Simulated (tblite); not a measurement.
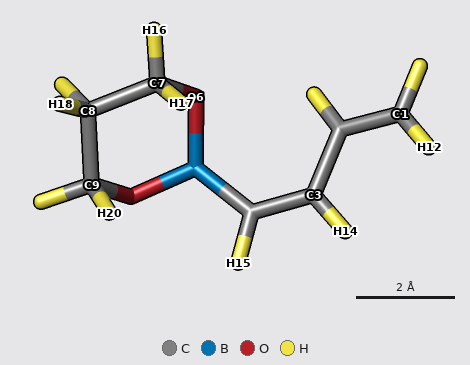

Fig. 1: The starting structure (stick view, seen on its broad side; atoms are numbered from 1 in the order of the input). Bond lengths as drawn: B–C 1.57 Å, B–O 1.48 Å, C–C 1.34 to 1.55 Å, C–H 1.06 to 1.12 Å and C–O 1.41 Å.

**Run report: C7H11BO2, geometry relaxation (part 1 of 4)**

- system: C7H11BO2
- method: GFN2-xTB geometry optimisation, gas phase (tblite 0.8.0)

It belongs to a series of runs on one base structure; here: constitutional isomer.

### Log
```
step      E/eV     max force
  0    -814.56705    2.105
  1    -814.77885    1.336
  2    -814.89583    0.839
  3    -814.94906    0.716
  4    -815.00139    0.480
  5    -815.03393    0.477
  6    -815.08317    0.557
  7    -815.11972    0.528
  8    -815.15864    0.493
  9    -815.19979    0.510
 10    -815.24628    0.505
 11    -815.29029    0.596
 12    -815.33091    0.692
 13    -815.36908    0.709
 14    -815.41183    0.599
 15    -815.46119    0.512
 16    -815.50572    0.530
 17    -815.54283    0.503
 18    -815.57297    0.471
 19    -815.59785    0.458
 20    -815.62433    0.426
 21    -815.65595    0.443
 22    -815.69289    0.444
 23    -815.73130    0.484
 24    -815.76470    0.457
 25    -815.78765    0.370
 26    -815.80603    0.339
 27    -815.82393    0.387
 28    -815.84458    0.345
 29    -815.86087    0.317
 30    -815.87938    0.304
 31    -815.89718    0.280
 32    -815.91765    0.373
 33    -815.93560    0.279
 34    -815.95314    0.246
 35    -815.96496    0.251
 36    -815.97781    0.249
 37    -815.98749    0.253
 38    -815.99539    0.187
 39    -816.00096    0.173
 40    -816.00604    0.181
 41    -816.01090    0.210
 42    -816.01670    0.183
 43    -816.02298    0.271
 44    -816.02926    0.200
 45    -816.03504    0.155
 46    -816.03821    0.124
 47    -816.04101    0.146
 48    -816.04427    0.165
 49    -816.04781    0.128
 50    -816.05081    0.109
 51    -816.05358    0.137
 52    -816.05735    0.180
 53    -816.06298    0.203
 54    -816.06985    0.204
 55    -816.07525    0.167
 56    -816.07879    0.135
 57    -816.08086    0.110
 58    -816.08286    0.095
 59    -816.08412    0.081
 60    -816.08505    0.071
 61    -816.08580    0.064
 62    -816.08654    0.059
 63    -816.08724    0.057
 64    -816.08800    0.067
 65    -816.08905    0.097
 66    -816.09070    0.124
 67    -816.09313    0.136
 68    -816.09584    0.113
 69    -816.09807    0.086
 70    -816.09968    0.089
 71    -816.10103    0.105
 72    -816.10244    0.114
 73    -816.10422    0.113
 74    -816.10653    0.130
 75    -816.10941    0.157
 76    -816.11146    0.128
 77    -816.11382    0.100
 78    -816.11516    0.146
 79    -816.11605    0.051
 80    -816.11671    0.069
 81    -816.11732    0.059
 82    -816.11779    0.050
 83    -816.11835    0.054
 84    -816.11871    0.050
 85    -816.11896    0.039
 86    -816.11917    0.027
 87    -816.11936    0.025
 88    -816.11951    0.027
 89    -816.11963    0.034
 90    -816.11975    0.032
 91    -816.11989    0.026
 92    -816.12000    0.017
 93    -816.12008    0.017
 94    -816.12013    0.020
 95    -816.12017    0.014
 96    -816.12020    0.012
 97    -816.12022    0.009
```

### Trajectory as extended XYZ (Å, eV, eV/Å), 39 of the 98 frames kept, from step=0 to step=97
```
21
Properties=species:S:1:pos:R:3:forces:R:3 step=0 energy=-814.56705
C     3.7084    1.0305    0.1345   -0.6400  -0.0670  -0.3200
C     2.5414    0.4848   -0.2380    0.9810  -1.1270   1.2050
C     2.1108   -0.8031    0.3635   -0.4120   1.0490  -0.9930
C     0.9012   -1.3537    0.1478   -0.0500  -0.0620  -0.7830
B    -0.3070   -0.7346   -0.6326   -1.4250   0.7370   0.0890
O    -0.4553    0.7268   -0.7873    0.1760  -1.7820   0.7970
C    -1.3225    1.1793    0.2333   -0.5450   0.4720   0.2700
C    -2.6763    0.4465    0.2053   -0.1870  -0.2090   0.0210
C    -2.4338   -1.0873    0.2426   -0.9780   0.3590   0.1330
O    -1.5557   -1.5099   -0.7744    1.7130   0.9580   0.7600
H     4.0173    1.9615   -0.3180    0.1930  -0.1100   0.2220
H     4.3295    0.5689    0.8849    0.0850   0.1330  -0.0810
H     1.9572    0.9784   -0.9791   -0.5600  -0.1150  -0.1680
H     2.8104   -1.3458    0.9753    0.2920   0.2250   0.1780
H     0.7190   -2.3291    0.5901   -0.0330   0.0700  -0.0440
H    -1.5097    2.2622    0.1006    0.2500  -0.3000  -0.2150
H    -0.8461    1.0698    1.2433   -0.1530  -0.1450  -0.5670
H    -3.3045    0.7444    1.0694    0.3700  -0.1240  -0.4260
H    -3.2205    0.7084   -0.7298    0.4160  -0.2040   0.5230
H    -2.0575   -1.3897    1.2520   -0.0170   0.1940  -0.5030
H    -3.4154   -1.5915    0.0991    0.5230   0.0500  -0.0970
21
Properties=species:S:1:pos:R:3:forces:R:3 step=3 energy=-814.94906
C     3.6999    1.0281    0.1329    0.3520   0.1590   0.1170
C     2.5579    0.4607   -0.2218   -0.3560  -0.0900  -0.2470
C     2.0960   -0.7907    0.3370    0.0300  -0.1240  -0.1110
C     0.8993   -1.3553    0.0963    0.2010  -0.2020  -0.4330
B    -0.3520   -0.7105   -0.6181    0.6150  -0.2600   0.2590
O    -0.4537    0.6620   -0.7337    0.0460   0.5140   0.4220
C    -1.3468    1.1837    0.2391   -0.0680  -0.0880  -0.0300
C    -2.6821    0.4409    0.2087   -0.0380   0.1160   0.0300
C    -2.4584   -1.0667    0.2447    0.1060   0.0220  -0.0160
O    -1.4960   -1.4701   -0.7202   -0.4040  -0.3340   0.4840
H     4.0268    1.9567   -0.3071    0.0480  -0.0530   0.1010
H     4.3351    0.5788    0.8786    0.1140   0.0490  -0.0040
H     1.9414    0.9550   -0.9659   -0.1200  -0.2610   0.1620
H     2.8109   -1.3204    0.9731   -0.1530   0.2610  -0.0500
H     0.7185   -2.3184    0.5824   -0.0290   0.2160  -0.2650
H    -1.4965    2.2545    0.0827    0.0890  -0.0030  -0.2860
H    -0.8553    1.0627    1.2172   -0.1190  -0.0140   0.0730
H    -3.2913    0.7407    1.0540   -0.1460   0.0840   0.1680
H    -3.2025    0.6992   -0.7098   -0.0500   0.0120  -0.1530
H    -2.0620   -1.3775    1.2256   -0.1190   0.1200   0.0500
H    -3.3980   -1.5963    0.0868    0.0020  -0.1250  -0.2710
21
Properties=species:S:1:pos:R:3:forces:R:3 step=5 energy=-815.03393
C     3.7023    1.0270    0.1357    0.0960   0.0520  -0.0010
C     2.5588    0.4560   -0.2275    0.0170  -0.1300   0.0500
C     2.0938   -0.7964    0.3212    0.2070   0.1850  -0.2020
C     0.9124   -1.3693    0.0483    0.3570  -0.1490  -0.1490
B    -0.3362   -0.7156   -0.5980   -0.0620   0.0130  -0.1360
O    -0.4466    0.6642   -0.6884    0.3790  -0.0460  -0.0760
C    -1.3602    1.1813    0.2417    0.0530   0.2150   0.1670
C    -2.6888    0.4463    0.2115   -0.2090   0.0700  -0.0570
C    -2.4633   -1.0572    0.2465   -0.2190  -0.1040   0.1680
O    -1.4914   -1.4752   -0.6708    0.2870  -0.2640  -0.0490
H     4.0346    1.9548   -0.2977    0.0000   0.0150   0.0460
H     4.3460    0.5850    0.8772    0.0670  -0.0360   0.0150
H     1.9257    0.9302   -0.9522   -0.2150   0.0480  -0.1610
H     2.8011   -1.2939    0.9696    0.0340  -0.0570   0.1830
H     0.7164   -2.3027    0.5622   -0.0330  -0.1690  -0.2060
H    -1.4862    2.2518    0.0574   -0.0230  -0.0010  -0.1470
H    -0.8677    1.0600    1.2137   -0.1940   0.1130   0.3530
H    -3.2960    0.7448    1.0586   -0.1760   0.0940   0.1150
H    -3.1995    0.6967   -0.7123   -0.1500   0.0720  -0.1780
H    -2.0725   -1.3649    1.2213   -0.2080   0.0700   0.4230
H    -3.3916   -1.6059    0.0644   -0.0070   0.0080  -0.1580
21
Properties=species:S:1:pos:R:3:forces:R:3 step=8 energy=-815.15864
C     3.7119    1.0267    0.1382   -0.0580   0.0420  -0.1000
C     2.5705    0.4542   -0.2438    0.0780   0.1230  -0.0840
C     2.1229   -0.8018    0.2777    0.1280  -0.2120   0.1400
C     0.9774   -1.4104   -0.0576   -0.1120   0.0730   0.1410
B    -0.3126   -0.7246   -0.5868    0.0250  -0.0190  -0.1780
O    -0.3932    0.6559   -0.6090   -0.1990  -0.2490   0.1470
C    -1.3716    1.1949    0.2611    0.0450  -0.1460  -0.0770
C    -2.7215    0.4622    0.2067    0.1870  -0.1100  -0.0720
C    -2.4867   -1.0551    0.2686    0.1650   0.0270  -0.0110
O    -1.4478   -1.5083   -0.5784    0.0600   0.2890   0.1990
H     4.0477    1.9589   -0.2764   -0.0340   0.1400  -0.0170
H     4.3720    0.5886    0.8744   -0.1240  -0.0960  -0.1050
H     1.8780    0.8945   -0.9471    0.2540   0.1960  -0.0690
H     2.7909   -1.2587    0.9918    0.1310  -0.2070   0.1190
H     0.7155   -2.3071    0.4917    0.2700  -0.3150  -0.2670
H    -1.4735    2.2506   -0.0047   -0.0690  -0.0100   0.1400
H    -0.9244    1.0798    1.2613   -0.2860   0.3220   0.1050
H    -3.3282    0.7650    1.0719    0.0400  -0.0160  -0.3940
H    -3.2174    0.7041   -0.7371   -0.0550   0.0370   0.1630
H    -2.1335   -1.3311    1.2754   -0.4450   0.0350   0.1180
H    -3.3852   -1.6215    0.0047   -0.0020   0.0950   0.1010
21
Properties=species:S:1:pos:R:3:forces:R:3 step=10 energy=-815.24628
C     3.7180    1.0336    0.1311   -0.0610   0.0310  -0.0730
C     2.5809    0.4590   -0.2587   -0.0480  -0.1450   0.0380
C     2.1551   -0.8175    0.2615   -0.0430  -0.1100   0.1660
C     1.0157   -1.4294   -0.0993   -0.1700  -0.0130   0.1660
B    -0.2954   -0.7329   -0.6014    0.2490  -0.1070   0.3340
O    -0.3707    0.6352   -0.5614   -0.2230   0.2070   0.2410
C    -1.3704    1.1967    0.2694   -0.2250  -0.1370  -0.0100
C    -2.7280    0.4637    0.1952    0.1860  -0.0370  -0.0170
C    -2.4905   -1.0571    0.2842    0.0550   0.2070  -0.0140
O    -1.4167   -1.5130   -0.5180   -0.2570   0.0140   0.3040
H     4.0503    1.9747   -0.2662   -0.0240   0.1290  -0.0120
H     4.3752    0.5799    0.8635   -0.1400  -0.0300  -0.1620
H     1.8713    0.8978   -0.9575    0.4430   0.0640   0.1000
H     2.7995   -1.2642    1.0202   -0.0090  -0.0330  -0.2700
H     0.7394   -2.3454    0.4238    0.3860  -0.0990  -0.3100
H    -1.4751    2.2485   -0.0271   -0.0100  -0.1260   0.1460
H    -0.9857    1.1242    1.3089   -0.1540   0.2160  -0.2960
H    -3.3483    0.7776    1.0479    0.1040  -0.0480  -0.3420
H    -3.2378    0.7142   -0.7430    0.1370  -0.0770   0.1640
H    -2.2127   -1.3092    1.3301   -0.2920  -0.0050  -0.2890
H    -3.3828   -1.6195   -0.0208    0.0950   0.0990   0.1370
21
Properties=species:S:1:pos:R:3:forces:R:3 step=13 energy=-815.36908
C     3.7192    1.0463    0.1137    0.0810  -0.0080   0.0700
C     2.5951    0.4461   -0.2661   -0.0240   0.0100   0.1480
C     2.1856   -0.8418    0.2501   -0.2170   0.1270  -0.1270
C     1.0544   -1.4555   -0.1417    0.1240   0.0570   0.0890
B    -0.2677   -0.7445   -0.5667   -0.1950   0.1000   0.6740
O    -0.3549    0.6188   -0.4687    0.1670   0.1400  -0.0350
C    -1.3954    1.1939    0.2818    0.0540   0.2230   0.0000
C    -2.7252    0.4632    0.1761   -0.1930   0.0840  -0.0290
C    -2.5006   -1.0378    0.3048   -0.1420  -0.1310  -0.0160
O    -1.3844   -1.5194   -0.3991    0.0300  -0.2250   0.0500
H     4.0481    2.0063   -0.2524   -0.1220  -0.0890  -0.0260
H     4.3663    0.5665    0.8297    0.1160   0.0250   0.0240
H     1.9112    0.9073   -0.9619    0.0560  -0.0170  -0.0600
H     2.8155   -1.2777    1.0220    0.1190  -0.1220  -0.3310
H     0.8201   -2.4163    0.2968    0.2320  -0.2050  -0.0810
H    -1.4803    2.2330   -0.0437   -0.1040   0.0950  -0.0780
H    -1.0843    1.2059    1.3375    0.1020  -0.0500  -0.0150
H    -3.3673    0.7911    0.9838   -0.1810   0.0870   0.2660
H    -3.2444    0.7159   -0.7411    0.1280  -0.0870  -0.4140
H    -2.3507   -1.2799    1.3691    0.0680  -0.0410  -0.0400
H    -3.3692   -1.6045   -0.0416   -0.0980   0.0280  -0.0670
21
Properties=species:S:1:pos:R:3:forces:R:3 step=15 energy=-815.46119
C     3.7244    1.0527    0.1064    0.0950  -0.0730   0.1610
C     2.6055    0.4372   -0.2598   -0.0310   0.3430   0.0470
C     2.1985   -0.8503    0.2322   -0.0370   0.0070  -0.1700
C     1.0862   -1.4817   -0.1819   -0.0510   0.1280   0.2070
B    -0.2558   -0.7473   -0.4606   -0.2230   0.0460   0.2460
O    -0.3292    0.6209   -0.3776   -0.0510  -0.2540  -0.0410
C    -1.4191    1.2088    0.2927    0.2080   0.1500  -0.0130
C    -2.7402    0.4718    0.1587   -0.1340   0.0140  -0.0300
C    -2.5224   -1.0273    0.3210   -0.0530  -0.2150   0.0480
O    -1.3574   -1.5446   -0.2766    0.0550   0.2500   0.0180
H     4.0367    2.0247   -0.2418   -0.1140  -0.1470  -0.0770
H     4.3729    0.5601    0.8027    0.3160   0.0230   0.2280
H     1.9507    0.9058   -0.9646   -0.3010   0.0750  -0.2300
H     2.8363   -1.2919    0.9824    0.3610  -0.3080  -0.1920
H     0.9145   -2.4874    0.1748    0.1190  -0.1500   0.0140
H    -1.4915    2.2284   -0.0711   -0.1310   0.3110  -0.2040
H    -1.1594    1.2690    1.3520    0.1440  -0.0640   0.2560
H    -3.3992    0.8105    0.9526   -0.1670   0.0650   0.1190
H    -3.2326    0.7060   -0.7774    0.1060  -0.0670  -0.3880
H    -2.4628   -1.2565    1.3890    0.1150  -0.0530   0.2200
H    -3.3652   -1.5920   -0.0704   -0.2260  -0.0800  -0.2190
21
Properties=species:S:1:pos:R:3:forces:R:3 step=18 energy=-815.57297
C     3.7371    1.0486    0.1205   -0.0660  -0.0260   0.0570
C     2.6004    0.4600   -0.2425   -0.0470  -0.0420  -0.0100
C     2.2094   -0.8513    0.2143    0.2060  -0.1070  -0.0260
C     1.0889   -1.4935   -0.1628    0.1050   0.0320   0.1690
B    -0.2633   -0.7489   -0.3310    0.0620  -0.0800  -0.3540
O    -0.3252    0.6169   -0.3180   -0.1500  -0.0090   0.1070
C    -1.4289    1.2379    0.3001   -0.1820  -0.0620   0.0790
C    -2.7599    0.4810    0.1413    0.0910  -0.0130   0.0160
C    -2.5527   -1.0321    0.3372   -0.1470   0.1760   0.1060
O    -1.3548   -1.5464   -0.1856   -0.1760   0.0630   0.0690
H     4.0120    2.0224   -0.2470    0.1030  -0.0650  -0.0110
H     4.4099    0.5603    0.8054    0.0670   0.1210   0.0910
H     1.9675    0.9191   -0.9868   -0.1680   0.0280   0.1520
H     2.8978   -1.3451    0.8955    0.2810  -0.0920  -0.3670
H     1.0164   -2.5517    0.0819   -0.0840   0.1980   0.0930
H    -1.5179    2.2537   -0.1036    0.0390  -0.0850  -0.0260
H    -1.1923    1.3118    1.3723   -0.0140   0.0600  -0.0160
H    -3.4388    0.8300    0.9309   -0.0080   0.0000  -0.3710
H    -3.1965    0.6826   -0.8451    0.1430  -0.0630   0.2010
H    -2.5321   -1.2522    1.4121   -0.0790  -0.0090   0.0910
H    -3.3861   -1.5862   -0.1068    0.0230  -0.0240  -0.0520
21
Properties=species:S:1:pos:R:3:forces:R:3 step=20 energy=-815.62433
C     3.7385    1.0442    0.1335   -0.0390   0.0860  -0.0490
C     2.5938    0.4711   -0.2355    0.1050  -0.2580   0.0290
C     2.2295   -0.8585    0.2043    0.0560  -0.0340  -0.0630
C     1.0923   -1.4908   -0.1330    0.0920  -0.0120  -0.0650
B    -0.2686   -0.7542   -0.3134   -0.0140  -0.0050  -0.0850
O    -0.3386    0.6089   -0.2960    0.0860   0.2000   0.0160
C    -1.4403    1.2463    0.3080   -0.0570  -0.0780   0.0490
C    -2.7611    0.4823    0.1364    0.0080  -0.0070   0.0520
C    -2.5749   -1.0263    0.3515    0.0250   0.0230   0.0340
O    -1.3682   -1.5350   -0.1557   -0.0610  -0.2690  -0.0020
H     4.0093    2.0124   -0.2523    0.1430  -0.0010   0.0530
H     4.4326    0.5710    0.8190   -0.1970   0.1340  -0.0860
H     1.9540    0.9297   -0.9864    0.0320  -0.0610   0.4020
H     2.9518   -1.3800    0.8307    0.1940   0.0320  -0.3780
H     1.0449   -2.5591    0.0640   -0.1530   0.1760   0.1700
H    -1.5271    2.2611   -0.1174    0.0680  -0.2750   0.0950
H    -1.1985    1.3287    1.3820   -0.1090   0.0920  -0.1190
H    -3.4564    0.8379    0.8960   -0.1780   0.1180  -0.1630
H    -3.1697    0.6680   -0.8594    0.0650  -0.0210   0.0510
H    -2.5564   -1.2541    1.4302   -0.1920   0.0560  -0.0850
H    -3.3959   -1.5864   -0.1242    0.1270   0.1040   0.1430
```

Time and hardware: the GFN2-xTB geometry optimisation behind this (21 atoms in its input) took 0.67 s on one thread of Arm Neoverse V2, with a peak memory of 0.18 GiB. The host was shared, so the time is rough.
